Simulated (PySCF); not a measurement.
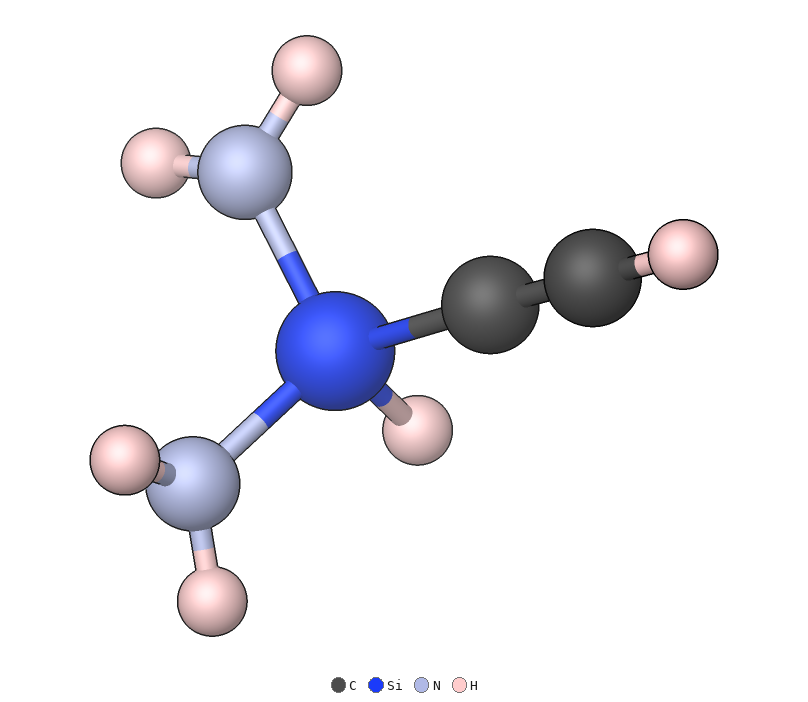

Ball-and-stick drawing of a structure.

The computed structure is the end point of a PBE0-D3(BJ)/def2-SVP optimisation. No frequency run is at hand to confirm it as a minimum.

**Which formula does it have?**

C2H6N2Si, 11 atoms: 2 carbon, 6 hydrogen, 2 nitrogen and 1 silicon.

**Count the bonded pairs by element.**

4 N–H, 2 N–Si, 1 C–C, 1 C–Si, 1 C–H, 1 Si–H.

**What is its SMILES?**

C#C[SiH](N)N

**Describe its rings.**

It has no ring.

The PBE0-D3(BJ)/def2-SVP geometry optimisation behind this (11 atoms in its input) took 54 s of wall time on one thread of Arm Neoverse V1, with a peak memory of 0.43 GiB. The host was shared, so the time is rough.
